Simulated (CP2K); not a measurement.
# B3LYP/6-31G(d) (spherical functions) run of CH3BClFO (methoxychlorofluoroborane)

What is the vertical ionisation energy of CH3BClFO (methoxychlorofluoroborane) at B3LYP/6-31G* (spherical functions)? 

Program for the calculation: CP2K 2026.2.

11 further runs of the same task are left out: 7 that didn't finish, 4 set aside as unsound or not needed.

### 1 The molecule

CH3BClFO has 8 atoms, charge 0, and is taken as a singlet. SMILES: `COB(F)Cl`. Geometry: relaxed at PBE0-D4/def2-TZVP. This is one conformer, not always the lowest.

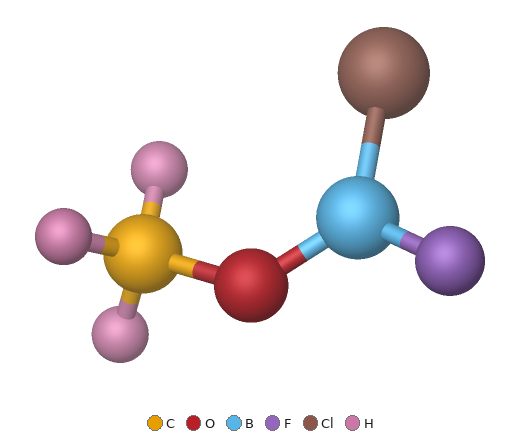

The structure, seen from a chosen angle (carbon amber, oxygen red, boron blue, fluorine purple, chlorine brown, hydrogen pink).

### 2 A single-point energy at B3LYP/6-31G(d) (spherical functions)

calc.inp

```
&global
    project calc
    run_type ENERGY
    print_level MEDIUM
&end global

&force_eval
    method QUICKSTEP
    &dft
        basis_set_file_name ./6_31gs.basis
        potential_file_name POTENTIAL
        # Quickstep
        &qs
            method GAPW
            eps_default 1.0E-10
        &end qs
        # plane-wave cutoff in Ry
        &mgrid
            cutoff 280
            rel_cutoff 50
            ngrids 4
        &end mgrid
        &poisson
            periodic NONE
            poisson_solver MULTIPOLE
        &end poisson
        # SCF settings
        &scf
            scf_guess ATOMIC
            eps_scf 1.0E-07
            max_scf 100
            added_mos 5
            &diagonalization
                algorithm STANDARD
            &end diagonalization
            &mixing
                method DIRECT_P_MIXING
                alpha 0.4
            &end mixing
        &end scf
        # functional
        &xc
            &xc_functional
                &hyb_gga_xc_b3lyp
                &end hyb_gga_xc_b3lyp
            &end xc_functional
            # exact exchange
            &hf
                fraction 0.2
                &screening
                    eps_schwarz 1.0E-10
                &end screening
                &memory
                    max_memory 1050
                &end memory
            &end hf
        &end xc
        # extra output
        &print
            &moments
                periodic F
                reference COM
                max_moment 1
            &end moments
            &mo ON
                energies T
                occupation_numbers T
                ndigits 6
                &each
                    qs_scf 0
                &end each
                add_last NUMERIC
            &end mo
            &lowdin ON
            &end lowdin
            &hirshfeld OFF
            &end hirshfeld
        &end print
    &end dft
    # structure
    &subsys
        &cell
            abc 10.2 10.1 10.7
            periodic NONE
        &end cell
        &coord
            C      0.662000    -0.415400     0.804600
            O     -0.122300    -0.654500    -0.347500
            B     -0.782400     0.264900    -1.051400
            F     -1.466600    -0.129900    -2.108800
            Cl    -0.801800     1.985600    -0.658500
            H      1.700600    -0.658800     0.576000
            H      0.308900    -1.072800     1.599700
            H      0.593700     0.623700     1.130000
        &end coord
        &topology
            &center_coordinates
            &end center_coordinates
        &end topology
        &kind C
            basis_set 6-31Gs
            potential ALL
            lebedev_grid 194
            radial_grid 100
        &end kind
        &kind O
            basis_set 6-31Gs
            potential ALL
            lebedev_grid 194
            radial_grid 100
        &end kind
        &kind B
            basis_set 6-31Gs
            potential ALL
            lebedev_grid 194
            radial_grid 100
        &end kind
        &kind F
            basis_set 6-31Gs
            potential ALL
            lebedev_grid 194
            radial_grid 100
        &end kind
        &kind Cl
            basis_set 6-31Gs
            potential ALL
            lebedev_grid 194
            radial_grid 100
        &end kind
        &kind H
            basis_set 6-31Gs
            potential ALL
            lebedev_grid 194
            radial_grid 100
        &end kind
    &end subsys
&end force_eval
```

Command:

```bash
$ OMP_NUM_THREADS=1 cp2k.psmp calc.inp > calc.out
```

Standard output:

```text
CP2K| version string:                                       CP2K version 2026.2
[...]
 GLOBAL| Method name                                                        CP2K
[...]
 GLOBAL| Run type                                                         ENERGY
[...]
 DFT| Spin restricted Kohn-Sham (RKS) calculation                            RKS
 DFT| Multiplicity                                                             1
[...]
 DFT| Charge                                                                   0
[...]
 FUNCTIONAL| HYB_GGA_XC_B3LYP:
[...]
 QS| Method:                                                                GAPW
[...]
 QS| Density cutoff [a.u.]:                                                140.0
[...]
 QS| Relative density cutoff [a.u.]:                                        25.0
[...]
                             - Atoms:                                          8
[...]
                             - Spherical basis functions:                     80
[...]
 Number of electrons:                                                         48
[...]
     1 P_Mix/Diag. 0.40E+00    8.3     0.84219386      -700.8839231432 -7.01E+02
[...]
    14 DIIS/Diag.  0.22E-06    2.2     0.00000010      -700.1656738347 -5.23E-12
  *** SCF run converged in    14 steps ***
[...]
  Overlap energy of the core charge distribution:               0.00001563873832
  Self energy of the core charge distribution:               -425.91244261384230
  Core Hamiltonian energy:                                   -288.61447370559705
  Hartree energy:                                             107.44376871079976
  Exchange-correlation energy:                                -12.15541105669729
  Hartree-Fock Exchange energy:                               -11.22468645394686
[...]
                     Mulliken Population Analysis
 #  Atom  Element  Kind  Atomic population                           Net charge
       1     C        1          6.219532                             -0.219532
       2     O        2          8.349045                             -0.349045
       3     B        3          4.515947                              0.484053
       4     F        4          9.229741                             -0.229741
       5     Cl       5         17.194882                             -0.194882
       6     H        6          0.831319                              0.168681
       7     H        6          0.830685                              0.169315
       8     H        6          0.828848                              0.171152
 # Total charge                             48.000000                 -0.000000
[...]
  Dipole moment [Debye]
    X=  0.1420050E+01 Y= -0.5633746E+00 Z=  0.1838259E+01  Total=      2.3902152
 ENERGY| Total FORCE_EVAL ( QS ) energy [hartree]           -700.165673834707263
[...]
```

Wall time 38 s (1 thread of Intel Xeon at 2.70GHz, shared host); peak memory 0.69 GiB.

### 3 The doublet cation

molecule.inp

```
&global
    project molecule
    run_type ENERGY
    print_level MEDIUM
&end global

&force_eval
    method QUICKSTEP
    &dft
        basis_set_file_name ./6_31gs.basis
        potential_file_name POTENTIAL
        charge 1
        multiplicity 2
        uks T
        &qs
            method GAPW
            eps_default 1.0E-10
        &end qs
        &mgrid
            cutoff 280
            rel_cutoff 50
            ngrids 4
        &end mgrid
        &poisson
            periodic NONE
            poisson_solver MULTIPOLE
        &end poisson
        # SCF settings
        &scf
            scf_guess ATOMIC
            eps_scf 1.0E-05
            max_scf 40
            &ot
                minimizer CG
                preconditioner FULL_ALL
            &end ot
            &outer_scf
                eps_scf 1.0E-05
                max_scf 5
            &end outer_scf
        &end scf
        # functional
        &xc
            &xc_functional
                &hyb_gga_xc_b3lyp
                &end hyb_gga_xc_b3lyp
            &end xc_functional
            # exact exchange
            &hf
                fraction 0.2
                &screening
                    eps_schwarz 1.0E-10
                &end screening
                &memory
                    max_memory 1050
                &end memory
            &end hf
        &end xc
        # extra output
        &print
            &moments
                periodic F
                reference COM
                max_moment 1
            &end moments
            &mo_cubes
                nlumo 2
                nhomo -1
                write_cube F
            &end mo_cubes
            &lowdin ON
            &end lowdin
            &hirshfeld OFF
            &end hirshfeld
        &end print
    &end dft
    # atoms, cell and kinds
    &subsys
        &cell
            abc 10.2 10.1 10.7
            periodic NONE
        &end cell
        &coord
            C      0.662000    -0.415400     0.804600
            O     -0.122300    -0.654500    -0.347500
            B     -0.782400     0.264900    -1.051400
            F     -1.466600    -0.129900    -2.108800
            Cl    -0.801800     1.985600    -0.658500
            H      1.700600    -0.658800     0.576000
            H      0.308900    -1.072800     1.599700
            H      0.593700     0.623700     1.130000
        &end coord
        &topology
            &center_coordinates
            &end center_coordinates
        &end topology
        &kind C
            basis_set 6-31Gs
            potential ALL
            lebedev_grid 194
            radial_grid 100
        &end kind
        &kind O
            basis_set 6-31Gs
            potential ALL
            lebedev_grid 194
            radial_grid 100
        &end kind
        &kind B
            basis_set 6-31Gs
            potential ALL
            lebedev_grid 194
            radial_grid 100
        &end kind
        &kind F
            basis_set 6-31Gs
            potential ALL
            lebedev_grid 194
            radial_grid 100
        &end kind
        &kind Cl
            basis_set 6-31Gs
            potential ALL
            lebedev_grid 194
            radial_grid 100
        &end kind
        &kind H
            basis_set 6-31Gs
            potential ALL
            lebedev_grid 194
            radial_grid 100
        &end kind
    &end subsys
&end force_eval
```

Command:

```bash
$ OMP_NUM_THREADS=1 cp2k.psmp -i molecule.inp -o molecule.out
```

Standard output:

```text
CP2K| version string:                                       CP2K version 2026.2
[...]
 GLOBAL| Method name                                                        CP2K
[...]
 GLOBAL| Run type                                                         ENERGY
[...]
 DFT| Spin unrestricted (spin-polarized) Kohn-Sham calculation               UKS
 DFT| Multiplicity                                                             2
[...]
 DFT| Charge                                                                   1
[...]
 FUNCTIONAL| HYB_GGA_XC_B3LYP:
[...]
 QS| Method:                                                                GAPW
[...]
 QS| Density cutoff [a.u.]:                                                140.0
[...]
 QS| Relative density cutoff [a.u.]:                                        25.0
[...]
                             - Atoms:                                          8
[...]
                             - Spherical basis functions:                     80
[...]
 Number of electrons:                                                         24
[...]
     1 OT CG       0.15E+00   11.5     0.19978541      -666.8018226411 -6.67E+02
[...]
    26 OT CG       0.41E+00    4.4     0.00000761      -699.7477842755 -1.50E-07
  *** SCF run converged in    26 steps ***
[...]
  Overlap energy of the core charge distribution:               0.00001563873832
  Self energy of the core charge distribution:               -425.91244261384230
  Core Hamiltonian energy:                                   -289.04428055999944
  Hartree energy:                                             107.92202316815832
  Exchange-correlation energy:                                -11.84741794093964
  Hartree-Fock Exchange energy:                               -11.14059495039415
[...]
                     Mulliken Population Analysis
 #  Atom  Element  Kind  Atomic population (alpha,beta) Net charge  Spin moment
       1     C        1         3.164741     3.116625    -0.281366     0.048115
       2     O        2         4.310907     3.833549    -0.144456     0.477357
       3     B        3         2.203949     2.275759     0.520292    -0.071810
       4     F        4         4.579976     4.577296    -0.157272     0.002681
       5     Cl       5         8.602270     8.186115     0.211615     0.416155
       6     H        6         0.383568     0.309901     0.306531     0.073668
       7     H        6         0.377664     0.320028     0.302308     0.057635
       8     H        6         0.376926     0.380726     0.242348    -0.003801
 # Total charge and spin       24.000000    23.000000     1.000000     1.000000
[...]
  Dipole moment [Debye]
    X=  0.3167264E+01 Y= -0.9936625E+00 Z=  0.4114105E+01  Total=      5.2862832
[...]
 HOMO - LUMO gap [eV] :    1.610832
 ENERGY| Total FORCE_EVAL ( QS ) energy [hartree]           -699.747784275548838
[...]
```

Wall time 7.4 min (1 thread of Intel Xeon at 2.70GHz, shared host); peak memory 0.82 GiB.

### 4 Summary of results

At B3LYP/6-31G* (spherical functions):

```
                                          quantity          value
                    singlet CH3BClFO: total energy  -700.16567 Eh
                   singlet CH3BClFO: dipole moment         2.39 D
                     singlet CH3BClFO: HOMO energy       -8.80 eV
                     singlet CH3BClFO: LUMO energy        0.81 eV
                   singlet CH3BClFO: HOMO–LUMO gap        9.62 eV
                      doublet cation: total energy  -699.74778 Eh
doublet cation: HOMO energy (highest over α and β)      -15.55 eV
 doublet cation: LUMO energy (lowest over α and β)      -13.94 eV
                              doublet cation: ⟨S²⟩          0.759
vertical ionisation energy (to the doublet cation)      11.371 eV
```

The vertical ionisation energy comes to 11.37 eV (1097 kJ/mol). −ε(HOMO) before ionisation, 8.80 eV, is 2.57 eV below this ionisation energy.
